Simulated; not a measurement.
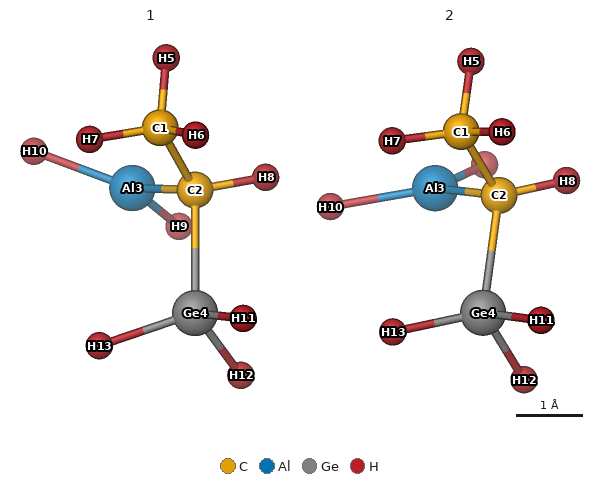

Two geometries of C₂H₉AlGe (coarse preliminary run), drawn at one scale. One is the start of a relaxation, the other its converged end. A ball-and-stick model, seen from a free direction.

These are results of an electronic-structure code, RKS PBE-D4/def2-SVP, not measurements. Settings: force threshold 0.03 eV/Å; at most 200 steps.

Q: Which of the two is the end point?

A: Structure 1 is the relaxed one. The start comes from a force field. After 15 accepted moves (16 points after the start) the energy has fallen by 8.60 kcal/mol. The largest force component goes from 3 to 0.016 eV/Å. The line search rejected the trial step at point 9 of the run, counted from 0. The atom that moves furthest after the best rigid fit is H9 (0.95 Å). Largest moves by element: H 0.95 Å, Ge 0.18 Å, C 0.12 Å, Al 0.07 Å. Near-neighbour distances that change, for instance: Ge4–H13 1.443 → 1.558 Å, C2–Ge4 1.938 → 1.988 Å, C1–C2 1.500 → 1.541 Å, Ge4–H11 1.597 → 1.556 Å. Among the angles between lasting bonds that change: Ge4–C2–H8 112.7° → 103.0°, C1–C2–Al3 110.0° → 116.3°, H5–C1–H6 101.7° → 106.7°. Among other motions, groups turn about C2–Al3 by about 40°. The run took 25 s on 4 threads of Arm Neoverse V2, with other jobs on the host.
